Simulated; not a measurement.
# What relaxation does to 63ZnO–37GeO₂ (mol %) glass

A 63ZnO–37GeO₂ (mol %) glass at 4.60 g/cm³. 102 atoms were melted at 4000 K with the pair potential of Pedone and co-workers (2006) and cooled to 300 K at 50 K/ps. After that the atoms were relaxed with PBE in the fixed cell. The plots compare the cell that the potential left with the relaxed one, as smoothed shares.

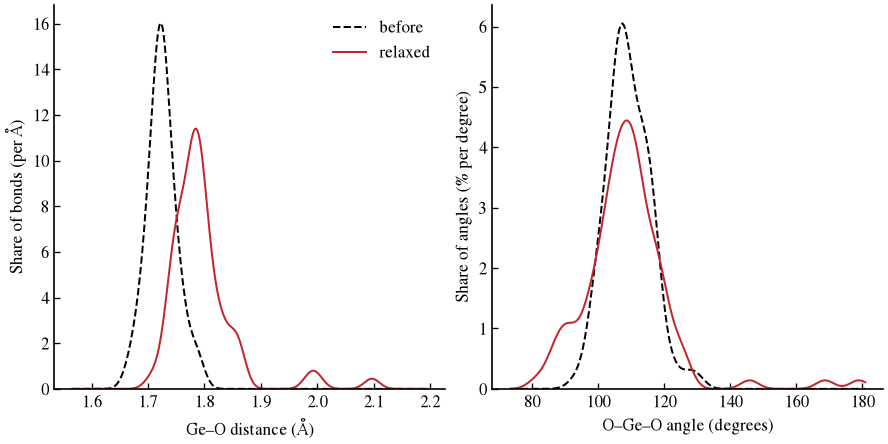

The mean Ge–O bond goes from 1.725 to 1.796 Å, and its spread from 0.025 to 0.062 Å. The O–Ge–O angles average 109.2° before and 108.9° after, with standard deviations of 6.4° and 13.6°. The relaxation frees 66 meV per atom. Two of the 16 Ge atoms end with another number of O neighbours.

Values given without a source come from calculations.

What the underlying runs cost (PBE, Zn27Ge16O59, 102 atoms, k-mesh 1×1×1, cutoff 420 eV), all on 4 threads of Intel Xeon Platinum 8488C (Sapphire Rapids), shared host:

| run | wall time |
| --- | --- |
| SCF | 53 s |
| relaxation of atoms | 7.1 min |
